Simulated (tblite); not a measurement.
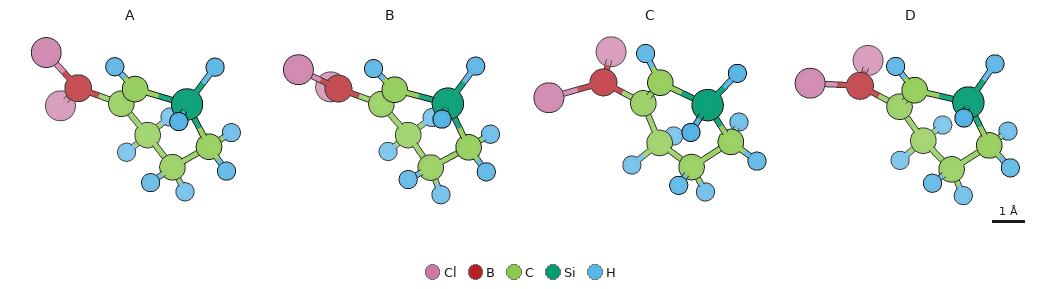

4 geometries from one relaxation of C$_{5}$H$_{9}$BCl$_{2}$Si, in shuffled order. A ball-and-stick model, seen from a free direction.

Level of theory: GFN2-xTB geometry optimisation, gas phase in tblite 0.8.0. 

Put them in the order of the run, from the start to the converged end.

Answer. C, D, B, A. They are steps 0, 51, 67, 140, at +91.9 kJ/mol, +13.6 kJ/mol, +4.06 kJ/mol relative to the last. The energy falls by 91.9 kJ/mol in 140 geometry steps. The atom that moves furthest after the best rigid fit is a Cl atom (1.95 Å). By element the largest moves are Cl 1.95 Å, H 0.99 Å, C 0.45 Å, B 0.25 Å, Si 0.04 Å. Near-neighbour distances that change, for instance: B–Cl 1.872 → 1.726 Å, B–Cl 1.836 → 1.725 Å, C–C 1.461 → 1.513 Å, C–C 1.478 → 1.528 Å. Bond angles that change, for instance: Si–C–C 100.9° → 109.5°, H–C–H 114.4° → 106.5°, C–C–H 102.2° → 109.7°. Among other motions, torsion angles change about B–C by about 85°, C–Si by about 35°, C–Si by about 30°. The run took 2.5 s on 1 thread of Arm Neoverse N1, with other jobs on the host.
